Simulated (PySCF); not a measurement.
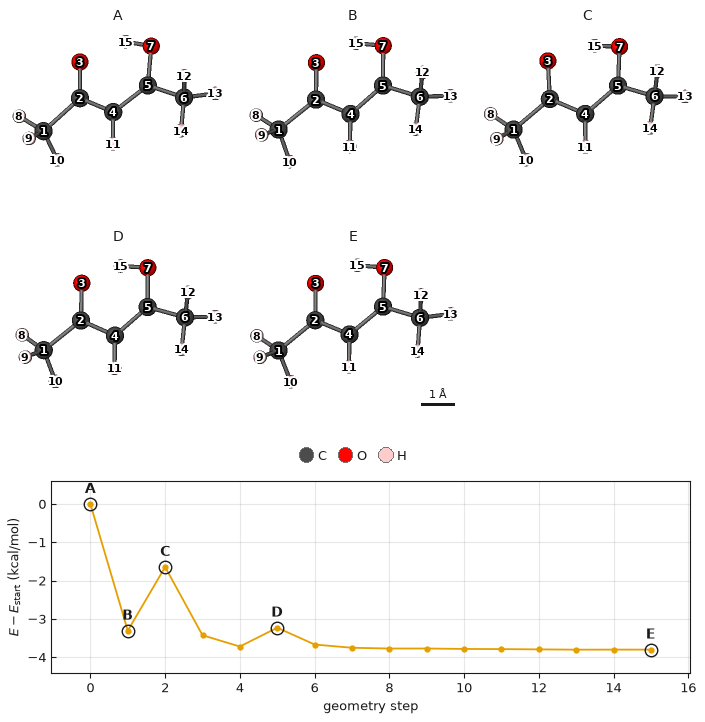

Frames of a relaxation of C5H8O2, marked on the history of the run. The picture is a ball-and-stick view, seen from a free direction.

The start comes from GFN2-xTB. Its atoms were then displaced at random by about 0.01 Å.

Computed with PBE0-D3(BJ)/def2-SVP geometry optimisation, gas phase (PySCF). 

Question: What happens along the run?

Answer: The atom that moves furthest after the best rigid fit is H9 (0.15 Å). By element the largest moves are H 0.15 Å, C 0.07 Å, O 0.06 Å. Among the contacts that change: C1–H9 1.063 → 1.102 Å, O7–H15 0.985 → 1.023 Å, C1–C2 1.537 → 1.503 Å, C2–C4 1.404 → 1.438 Å. Bond angles that change, for instance: C1–C2–C4 115.6° → 119.1°, C5–C4–H11 116.8° → 120.2°, H9–C1–H10 110.4° → 107.2°. Over 15 geometry steps the energy falls by 3.80 kcal/mol. From step 0 to 1: H15 moves most (0.18 Å), energy −3.30 kcal/mol. From step 1 to 2: H15 moves most (0.22 Å), energy +1.66 kcal/mol. From step 2 to 5: H15 moves most (0.19 Å), energy −1.58 kcal/mol. From step 5 to 15: H12 moves most (0.12 Å), energy −0.57 kcal/mol.

| step | E − E(0), kcal/mol |
| --- | --- |
| 0 | 0.00 |
| 1 | -3.30 |
| 2 | -1.64 |
| 3 | -3.42 |
| 4 | -3.72 |
| 5 | -3.23 |
| 6 | -3.67 |
| 7 | -3.75 |
| 8 | -3.77 |
| 9 | -3.77 |
| 10 | -3.78 |
| 11 | -3.79 |
| 12 | -3.79 |
| 13 | -3.80 |
| 14 | -3.80 |
| 15 | -3.80 |

Timing: the PBE0-D3(BJ)/def2-SVP geometry optimisation behind this (15 atoms in its input) needed 1.9 min of wall time on one thread of Arm Neoverse V1, with a peak memory of 0.54 GiB. The host was shared, so the time is rough.
